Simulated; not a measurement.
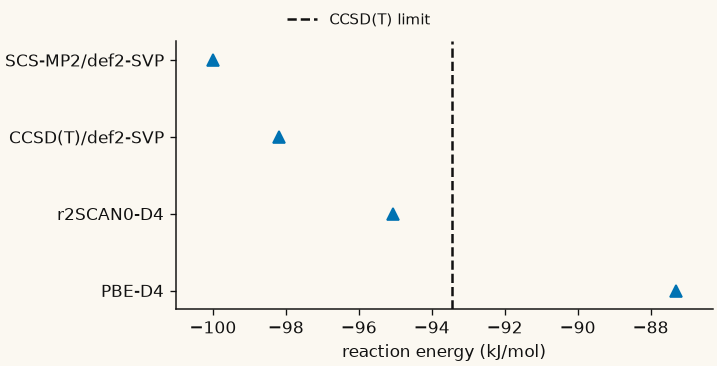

Electronic reaction energy of BPNH₅S (NBPS) + C₂H₇N (CNC) → C₂H₉BN₂ (CN(C)BN) + PH₃S (PS) (SMILES in brackets) at several levels (functionals in def2-TZVPP unless a basis is named), isolated molecules at PBE0-D4 triple-zeta geometries, minima by their frequencies, no zero-point or thermal terms. The line is frozen-core CCSD(T) at the basis limit (MP2 extrapolated from triple and quadruple zeta, plus CCSD(T) less MP2 in a smaller set). The distance of SCS-MP2/def2-SVP and CCSD(T)/def2-SVP to the limit includes basis error.

### What do zero-point energy and temperature add?

Zero-point change −6.5 kJ/mol; at 298.15 K and 1 bar the CCSD(T) limit plus thermal terms gives an enthalpy of reaction of −99.8 and a free energy of −95.9 kJ/mol (harmonic PBE0-D4 modes, ideal gas).

### Give the values.

| level | kJ/mol | less CCSD(T) limit |
| --- | --- | --- |
| SCS-MP2/def2-SVP | −100.0 | −6.6 |
| CCSD(T)/def2-SVP | −98.2 | −4.7 |
| r2SCAN0-D4 | −95.1 | −1.6 |
| PBE-D4 | −87.3 | 6.1 |
| CCSD(T) limit | −93.4 | 0.0 |

Caveats: one conformer of each flexible molecule.
